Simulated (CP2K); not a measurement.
# NEXAFS of carbon suboxide from linear-response TDDFT

Aim: the absorption lines of gas-phase carbon suboxide (C K and O K edges), atom by atom, and how they depend on functional, basis and the core-level correction.

Calculated with CP2K 2026.2; linear-response TDDFT with core-valence separation, all-electron GAPW.

### 1. Starting point

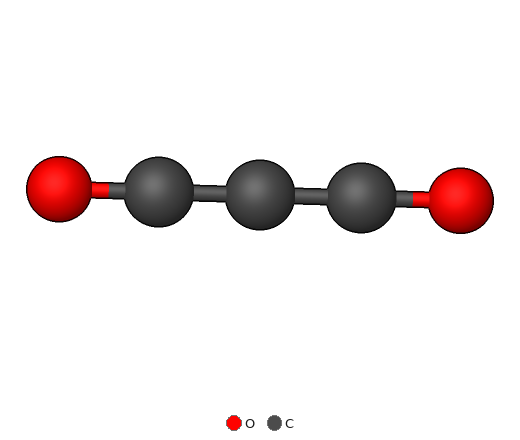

The cell as given, tilted (oxygen red, carbon dark grey).

Bond lengths: O1–C2 1.176 Å, C2–C3 1.198 Å, C3–C4 1.198 Å, C4–O5 1.176 Å. Angles: O1–C2–C3 180.0°, C2–C3–C4 180.0°, C3–C4–O5 180.0°.

### 2. Geometry

The start structure is a rough guess, built from the bonding pattern.

Input file run.inp:

```
&GLOBAL
  PROJECT mol
  RUN_TYPE GEO_OPT
  PRINT_LEVEL LOW
  PREFERRED_DIAG_LIBRARY SCALAPACK
&END GLOBAL
&MOTION
  &GEO_OPT
    OPTIMIZER BFGS
    MAX_ITER 60
    MAX_FORCE 6.0E-4
    MAX_DR 6.0E-3
    RMS_DR 3.0E-3
  &END GEO_OPT
&END MOTION
&FORCE_EVAL
  &DFT
    BASIS_SET_FILE_NAME BASIS_MOLOPT_UZH
    POTENTIAL_FILE_NAME POTENTIAL_UZH
    CHARGE 0
    &MGRID
      CUTOFF 320
      REL_CUTOFF 40
    &END MGRID
    &SCF
      EPS_SCF 1.0E-6
      MAX_SCF 60
    &END SCF
    &XC
      &XC_FUNCTIONAL PBE
      &END XC_FUNCTIONAL
    &END XC
  &END DFT
  &SUBSYS
    &CELL
      ABC 12 12 12
      PERIODIC XYZ
    &END CELL
    &TOPOLOGY
      &CENTER_COORDINATES
      &END CENTER_COORDINATES
    &END TOPOLOGY
    &COORD
      O    -2.087500   -0.191500    1.112700
      C    -1.053400   -0.096600    0.561500
      C     0.000000    0.000000    0.000000
      C     1.053400    0.096600   -0.561500
      O     2.087500    0.191500   -1.112700
    &END COORD
    &KIND O
      BASIS_SET TZV2P-MOLOPT-PBE-GTH-q6
      POTENTIAL GTH-PBE-q6
    &END KIND
    &KIND C
      BASIS_SET TZV2P-MOLOPT-PBE-GTH-q4
      POTENTIAL GTH-PBE-q4
    &END KIND
  &END SUBSYS
&END FORCE_EVAL
```

The run is started by

```console
$ OMP_NUM_THREADS=2 cp2k.psmp -i run.inp -o run.out
```

Numbers of over 12 decimals in the logs are rounded to 6 here.

What it wrote:

```text
 [... set-up and first SCF ...]
    13 DIIS/Diag.  0.39E-06    0.9     0.00000051       -49.0360240204 -5.78E-12
  *** SCF run converged in    13 steps ***
  Electronic density on regular grids:        -23.9999999631        0.0000000369
  Core density on regular grids:               23.9999999988       -0.0000000012
  Total charge density on r-space grids:        0.0000000357
  Total charge density g-space grids:           0.0000000357
  Overlap energy of the core charge distribution:               3.44849e-05
[...]
Total charge density on r-space grids:        0.0000000670
  Total charge density g-space grids:           0.0000000670
  Overlap energy of the core charge distribution:               7.90466e-06
  Self energy of the core charge distribution:               -123.078486
  Core Hamiltonian energy:                                     35.916218
  Hartree energy:                                              50.153082
  Exchange-correlation energy:                                -12.049301
  Total energy:                                               -49.058479
 ENERGY| Total FORCE_EVAL ( QS ) energy [hartree]            -49.058479
```

Elapsed: 1.9 min, on 2 threads of Arm Neoverse V2, shared host; peak memory 0.98 GiB.

The optimisation converged. Bond lengths (Å): O1–C2 1.177, C2–C3 1.280, C3–C4 1.280, C4–O5 1.177.

### 3. C K edge, PBEh(45%), aug-cc-pVTZ

One atom of each bonding pattern is excited: C2 (bonded to C and O), counted 2 times and C3 (bonded to 2 C).

Input file run.inp:

```
&GLOBAL
  PROJECT mol
  RUN_TYPE ENERGY
  PRINT_LEVEL LOW
  PREFERRED_DIAG_LIBRARY SCALAPACK
&END GLOBAL
&FORCE_EVAL
  &DFT
    BASIS_SET_FILE_NAME EMSL_BASIS_SETS
    POTENTIAL_FILE_NAME POTENTIAL
    AUTO_BASIS RI_XAS MEDIUM
    CHARGE 0
    &MGRID
      CUTOFF 300
      REL_CUTOFF 50
      NGRIDS 5
    &END MGRID
    &QS
      METHOD GAPW
    &END QS
    &POISSON
      PERIODIC NONE
      PSOLVER WAVELET
    &END POISSON
    &SCF
      SCF_GUESS ATOMIC
      EPS_SCF 1.0E-07
      MAX_SCF 60
    &END SCF
    &XC
      &XC_FUNCTIONAL
        &HYB_GGA_XC_PBEH
          _BETA 0.45
        &END HYB_GGA_XC_PBEH
      &END XC_FUNCTIONAL
      &HF
        FRACTION 0.45
        &MEMORY
          MAX_MEMORY 3600
        &END MEMORY
      &END HF
    &END XC
    &XAS_TDP
      &DONOR_STATES
        DEFINE_EXCITED BY_INDEX
        ATOM_LIST 2 3
        STATE_TYPES 1s 1s
        N_SEARCH 5
        LOCALIZE
      &END DONOR_STATES
      TAMM_DANCOFF T
      N_EXCITED 30
      GRID C 150 200
      &KERNEL
        RI_REGION 3
        &XC_FUNCTIONAL
          &HYB_GGA_XC_PBEH
            _BETA 0.45
          &END HYB_GGA_XC_PBEH
        &END XC_FUNCTIONAL
        &EXACT_EXCHANGE
          FRACTION 0.45
        &END EXACT_EXCHANGE
      &END KERNEL
    &END XAS_TDP
    &LOCALIZE
    &END LOCALIZE
  &END DFT
  &SUBSYS
    &CELL
      ABC 13 13 13
      PERIODIC NONE
    &END CELL
    &TOPOLOGY
      &CENTER_COORDINATES
      &END CENTER_COORDINATES
    &END TOPOLOGY
    &COORD
      O    -2.179573   -0.221823    1.112891
      C    -1.135311   -0.116370    0.580432
      C    -0.000000   -0.000000   -0.000000
      C     1.135311    0.116370   -0.580432
      O     2.179573    0.221823   -1.112891
    &END COORD
    &KIND O
      BASIS_SET aug-cc-pVTZ
      POTENTIAL ALL
    &END KIND
    &KIND C
      BASIS_SET aug-cc-pVTZ
      POTENTIAL ALL
    &END KIND
  &END SUBSYS
&END FORCE_EVAL
```

What it wrote:

```text
[banner, memory and clock lines left out]
 [... set-up lines ...]
 [... banner ...]
 TOTAL NUMBERS AND MAXIMUM NUMBERS
  Total number of            - Atomic kinds:                                   2
                             - Atoms:                                          5
                             - Shell sets:                                    65
                             - Shells:                                        70
                             - Primitive Cartesian functions:                110
                             - Cartesian basis functions:                    275
                             - Spherical basis functions:                    230
  Maximum angular momentum of the orbital basis functions:                     3
 SCF PARAMETERS         Density guess:                                    ATOMIC
                        max_scf:                                              60
                        max_scf_history:                                       0
                        max_diis:                                              4
                        eps_scf:                                        1.00E-07
                        eps_scf_history:                                0.00E+00
                        eps_diis:                                       1.00E-01
                        eps_eigval:                                     1.00E-05
                        level_shift [a.u.]:                             0.000000
                        Mixing method:                           DIRECT_P_MIXING
                        No outer SCF
 Extrapolation method: initial_guess
 Number of electrons:                                                         34
 Number of occupied orbitals:                                                 17
 Number of molecular orbitals:                                                17
 Number of orbital functions:                                                230
 Number of independent orbital functions:                                    230
 SCF WAVEFUNCTION OPTIMIZATION
  Step     Update method      Time    Convergence         Total energy    Change
     1 P_Mix/Diag. 0.40E+00   17.3     1.65350655      -265.6400789543 -2.66E+02
     2 P_Mix/Diag. 0.40E+00    3.0     0.82220784      -265.0615523616  5.79E-01
     3 P_Mix/Diag. 0.40E+00    3.0     0.42591677      -264.7947113720  2.67E-01
     4 P_Mix/Diag. 0.40E+00    3.0     0.22474834      -264.6646301861  1.30E-01
     5 P_Mix/Diag. 0.40E+00    3.0     0.11747105      -264.5976875499  6.69E-02
     6 P_Mix/Diag. 0.40E+00    3.0     0.06025737      -264.5616409076  3.60E-02
     7 DIIS/Diag.  0.31E-02    3.1     0.02615797      -264.5415466651  2.01E-02
     8 DIIS/Diag.  0.46E-03    3.0     0.00214215      -264.5137147377  2.78E-02
     9 DIIS/Diag.  0.11E-03    3.0     0.00018713      -264.5137151678 -4.30E-07
    10 DIIS/Diag.  0.12E-03    3.0     0.00022093      -264.5137151860 -1.82E-08
    11 DIIS/Diag.  0.46E-04    3.0     0.00002571      -264.5137152003 -1.44E-08
    12 DIIS/Diag.  0.20E-04    3.0     0.00000770      -264.5137152017 -1.39E-09
    13 DIIS/Diag.  0.18E-05    3.0     0.00000227      -264.5137152020 -2.92E-10
    14 DIIS/Diag.  0.44E-06    3.0     0.00000036      -264.5137152020 -3.47E-12
    15 DIIS/Diag.  0.12E-06    3.0     0.00000010      -264.5137152020 -4.55E-13
  *** SCF run converged in    15 steps ***
  Electronic density on regular grids:        -24.6235844879        9.3764155121
  Core density on regular grids:               34.0000000000        0.0000000000
  Hard and soft densities (Lebedev):         -193.4292773689     -184.0528628271
  Total Rho_soft + Rho1_hard - Rho1_soft      -33.9999990296
  Total charge density (r-space):               0.0000009704
  Total Rho_soft + Rho0_soft (g-space):         0.0000006622
  Overlap energy of the core charge distribution:               3.65e-05
  Self energy of the core charge distribution:               -233.158480
  Core Hamiltonian energy:                                    -35.325348
  Hartree energy:                                              49.727943
  Exchange-correlation energy:                                 -7.274556
  Hartree-Fock Exchange energy:                               -14.328047
  GAPW| Exc from hard and soft atomic rho1:                   -11.397305
  GAPW| local Eh = 1 center integrals:                        -12.757959
  Total energy:                                              -264.513715
  !===========================================================================!
  !                              XAS TDP                                      !
  !    Starting TDDFPT driven X-rays absorption spectroscopy calculations     !
  !===========================================================================!
  # Create and initialize the XAS_TDP environment
 LOCALIZE| The spread relative to a set of orbitals is computed
 LOCALIZE| Orbitals to be localized: Those with index between          1 and        5
 LOCALIZE| Spread defined by the Berry phase operator
 LOCALIZE| Optimal unitary transformation generated by Jacobi algorithm
  XAS_TDP| Reference calculation: Restricted Closed-Shell Kohn-Sham
  XAS_TDP| Tamm-Dancoff Approximation (TDA): On
  XAS_TDP| Transition Dipole Representation: VELOCITY
  XAS_TDP| EPS_PGF_XAS: 1.0E-05 (= EPS_PGF_ORB)
  XAS_TDP| EPS_FILTER: 1.0E-10
  XAS_TDP| Radial Grid(s) Info: Kind,  na,  nr
                                   C, 150, 200
  XAS_TDP| RI Region's Radius:  3.00 Ang
  XAS_TDP| XC Kernel Functional(s) used for the kernel:
 [... set-up lines ...]
  XAS_TDP| Exact Exchange Kernel: Yes
  EXACT_EXCHANGE| Scale: 0.450
  EXACT_EXCHANGE| Potential : Coulomb
  EXACT_EXCHANGE| EPS_SCREENING: 1.0E-08
  XAS_TDP| Overlap matrix occupation:  1.00
  # Localizing core orbitals for better identification
    Spread Functional     sum_in -w_i ln(|z_in|^2)    sum_in w_i(1-|z_in|^2)
                          sum_in w_i(1-|z_in|^2)/n
    Initial Spread (Berry) :                65.3490232404       42.5693882017
                                             8.5138776403
    Localization by iterative Jacobi rotation
    Localization  for spin   1 converged in      2 iterations
    Spread Functional     sum_in -w_i ln(|z_in|^2)    sum_in w_i(1-|z_in|^2)
                          sum_in w_i(1-|z_in|^2)/n
    Total Spread (Berry) :                   0.4030832509        0.4027025785
                                             0.0805405157
  # Diagonalize localized MOs wrt the KS matrix in the subspace of each excited
    atom for better donor state identification.
  # Assign the relevant subset of the    5  lowest energy MOs to excited atoms
                    Associated    Associated        Distance to   MO spread (Ang^2)
  Spin  MO index    atom index     atom kind    MO center (Ang)   -w_i ln(|z_ij|^2)
     1         4             2             C          6.809E-05           2.762E-02
     1         5             3             C          2.967E-12           2.766E-02
  # Integrating the xc kernel on the atomic grids ...
      Excited atom, natoms in RI_REGION:
                 2                    4
                 3                    5
  # Computing the RI 3-center Coulomb integrals ...
  # Computing the RI 3-center Exchange integrals for batch    1(/   1) of 2 atoms of kind: C
  # Start of calculations for donor state of type 1s for atom   2 of kind C
    The following localized MO(s) have been associated with the donor state(s)
    based on the overlap with the components of a minimal STO basis:
                                             Spin   MO index     overlap(sum)
                                                1          4          1.02725
    The next best overlap for spin 1 is 0.00000 for MO with index    1
    Mulliken population analysis retricted to the associated MO(s) yields:
                                                  Spin  MO index     charge
                                                     1         4      1.030
    Calculations done:
    First singlet XAS excitation energy (eV):                282.997835
  # Start of calculations for donor state of type 1s for atom   3 of kind C
    The following localized MO(s) have been associated with the donor state(s)
    based on the overlap with the components of a minimal STO basis:
                                             Spin   MO index     overlap(sum)
                                                1          5          1.01028
    The next best overlap for spin 1 is 0.00000 for MO with index    1
    Mulliken population analysis retricted to the associated MO(s) yields:
                                                  Spin  MO index     charge
                                                     1         5      1.012
    Calculations done:
    First singlet XAS excitation energy (eV):                281.153897
  !===========================================================================!
  !     End of TDDFPT driven X-rays absorption spectroscopy calculations      !
  !===========================================================================!
 ENERGY| Total FORCE_EVAL ( QS ) energy [hartree]           -264.513715
```

Run time: 72 s. Hardware: 2 threads; peak memory 3 GiB; 2.1 min of CPU time.

230 basis functions. The leading line of an atom is its first one with 35 % of the strongest within 2.5 eV of its lowest line over the strength cut. The first lines with a strength over 0.0015, states within 0.01 eV together:

```tsv
atom	energy (eV)	states	strength, one atom
C2 (bonded to C and O), 2 alike	283.00	2	0.1327
	289.59	2	0.0067
	290.10	1	0.0030
	290.81	2	0.0257
	291.13	2	0.0124
	291.79	1	0.0019
	292.19	2	0.0017
C3 (bonded to 2 C)	285.61	2	0.0952
	285.73	1	0.0104
	286.41	2	0.0317
	287.81	1	0.0112
	288.70	1	0.0027
	290.28	2	0.0047
	291.53	1	0.0243
```

On this uncorrected scale the thresholds (GW2X ionisation energy less its shift, from the run below) lie at C2 290.5 and C3 286.9 eV; lines above them are discretised continuum.

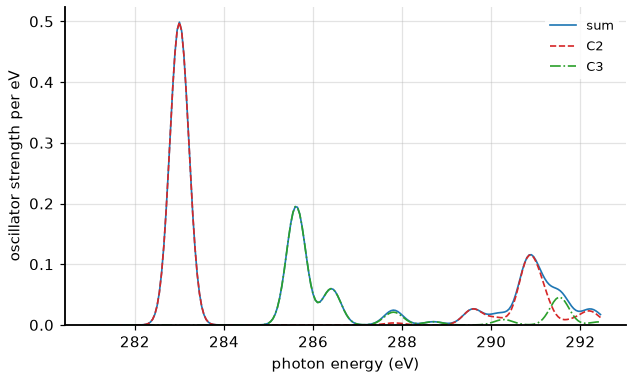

The C K spectrum of all atoms, Gaussian full width 0.5 eV.

### 4. GW2X correction, C K edge

Changed: GW2X switched on. The orbitals of the earlier run with this functional and basis are copied in, so most of the SCF is skipped.

run.inp: that of step 3 with these lines changed.

```diff
@@ -25,3 +25,3 @@
     &SCF
-      SCF_GUESS ATOMIC
+      SCF_GUESS RESTART
       EPS_SCF 1.0E-07
@@ -64,2 +64,4 @@
       &END KERNEL
+      &GW2X
+      &END GW2X
     &END XAS_TDP
```

What it wrote:

```text
 [... SCF ...]
 Total energy:                                              -264.513715
 [...]
  # Start of calculations for donor state of type 1s for atom   2 of kind C
    The following localized MO(s) have been associated with the donor state(s)
    based on the overlap with the components of a minimal STO basis:
                                             Spin   MO index     overlap(sum)
                                                1          4          1.02725
    The next best overlap for spin 1 is 0.00000 for MO with index    1
    Mulliken population analysis retricted to the associated MO(s) yields:
                                                  Spin  MO index     charge
                                                     1         4      1.030
    - GW2X correction for donor MO with spin  1 and MO index    4:
                             iteration                convergence (eV)
                                     1                       11.843114
                                     2                        2.652168
                                     3                        0.045798
                                     4                        0.000004
      Final GW2X shift for this donor MO (eV):   4.558474
    Calculations done:
    First singlet XAS excitation energy (eV):                287.556310
    Ionization potentials for XPS (GW2X):                    295.076523
  # Start of calculations for donor state of type 1s for atom   3 of kind C
    The following localized MO(s) have been associated with the donor state(s)
    based on the overlap with the components of a minimal STO basis:
                                             Spin   MO index     overlap(sum)
                                                1          5          1.01028
    The next best overlap for spin 1 is 0.00000 for MO with index    1
    Mulliken population analysis retricted to the associated MO(s) yields:
                                                  Spin  MO index     charge
                                                     1         5      1.012
    - GW2X correction for donor MO with spin  1 and MO index    5:
                             iteration                convergence (eV)
                                     1                       12.660488
                                     2                        2.275815
                                     3                        0.029859
                                     4                        0.000005
      Final GW2X shift for this donor MO (eV):   4.106204
    Calculations done:
    First singlet XAS excitation energy (eV):                285.260096
    Ionization potentials for XPS (GW2X):                    290.982839
  !===========================================================================!
  !     End of TDDFPT driven X-rays absorption spectroscopy calculations      !
  !===========================================================================!
 ENERGY| Total FORCE_EVAL ( QS ) energy [hartree]           -263.353912
```

Wall time 33 s (2 threads); peak memory 3.4 GiB; 58 s of CPU time.

The closing ENERGY line (-263.354 Ha) differs from the SCF total energy (-264.514 Ha); it is printed after the GW2X step and isn't used here.

Against PBEh(45%) in aug-cc-pVTZ, the leading lines move by +4.56 eV (C2, to 287.56) and +4.10 eV (C3, to 289.71).

```tsv
atom	GW2X shift (eV)	core ionisation energy (eV)	leading line (eV)	term value (eV)
C2	4.56	295.08	287.56	7.52
C3	4.11	290.98	289.71	1.27
```

(Continued in part 2 of 2.)

[Banner, clock and machine lines of the logs are left out without a mark of their own.]

[Logs are printed without paths, hosts, clocks, repeated set-up lines and the standing remarks that a program may print on its own settings, such as how far it seeks lower states.]

[Hosts, paths, dates, database ids (printed as entryN), source tags and the programs' standing remarks are cut or masked in the printed files.]
